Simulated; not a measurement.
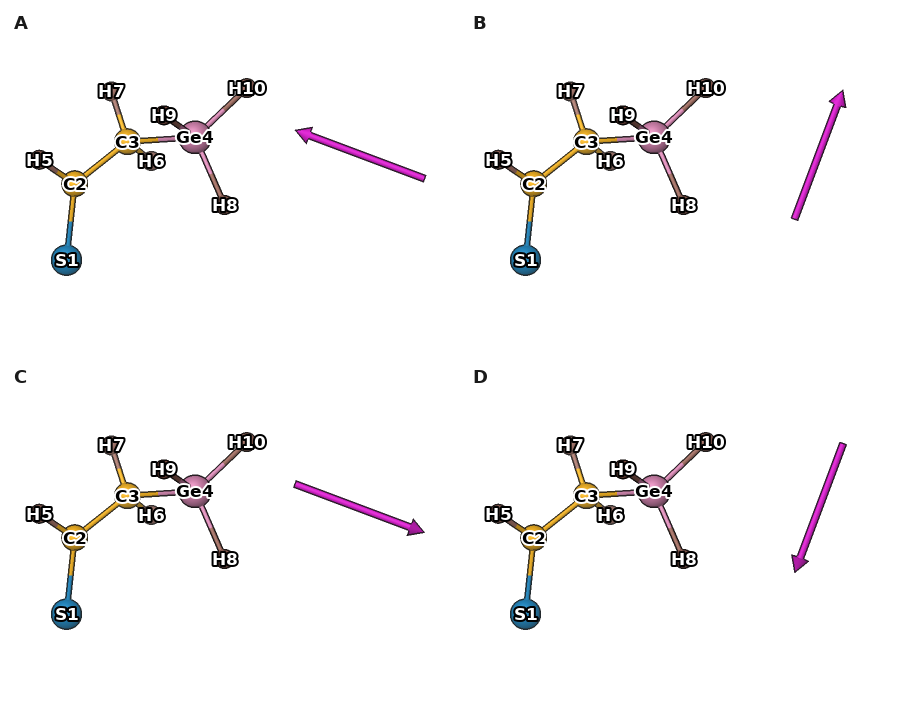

The same molecule four times, each with an arrow. Computed geometry: PBE-D4/def2-SVP optimisation. No frequency run is at hand to confirm it as a minimum. Properties computed with RKS PBE-D4/def2-SVP.

**Which arrow points along the dipole moment, from the negative to the positive end?**

B. The dipole moment is 2.52 D; it points from the side of S1 to the side of H10 (the outermost atoms at the two ends).

A run of the calculation behind this (10 atoms in its input) needed 18 s on 4 threads of Arm Neoverse N1. The host was shared with other jobs. The program was a development build.
